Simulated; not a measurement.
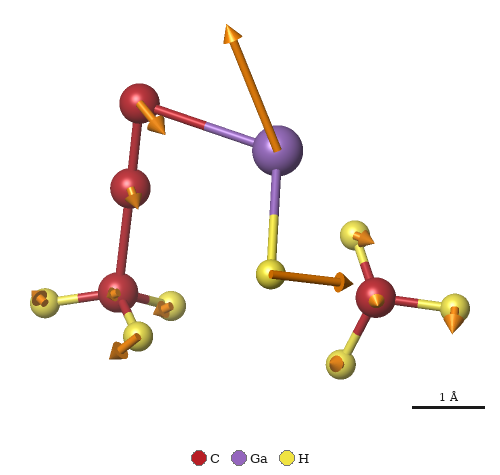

This is a relaxation of C₄H₇Ga (coarse preliminary run). The starting structure is drawn; orange arrows show the displacements, at their true length. The two geometries are superimposed by the best rigid fit.

The picture is a ball-and-stick view, seen at a tilt.

The start comes from a force field.

Computed with RKS PBE-D4/def2-SVP. Set-up: force threshold 0.03 eV/Å; at most 200 steps.

What did the optimiser do to the structure, and how much energy did it gain?

Answer. The energy falls by 539.7 kJ/mol in 22 accepted moves (23 points after the start). Largest force component: 4 eV/Å at the start, 0.028 eV/Å at the end. The line search rejected the trial step at point 13 of the run, counted from 0. The forces were under the threshold at step 19 (counted from 0), but the run went on from there. The atom that moves furthest after the best rigid fit is the Ga atom (1.93 Å). By element the largest moves are Ga 1.93 Å, H 1.37 Å, C 0.65 Å. Some distances before and after: Ga–H 2.055 → 4.036 Å, C–Ga 2.598 → 4.561 Å, Ga–H 2.140 → 4.031 Å, C–H 2.463 → 1.106 Å. New bonds form: C–H (2.46 → 1.11 Å). Bond angles that change, for instance: C–C–Ga 85.7° → 172.3°, H–C–H 114.2° → 107.6°, C–C–H 104.9° → 111.2°. Cost: 42 s on 4 threads of Arm Neoverse V1, on a shared host.
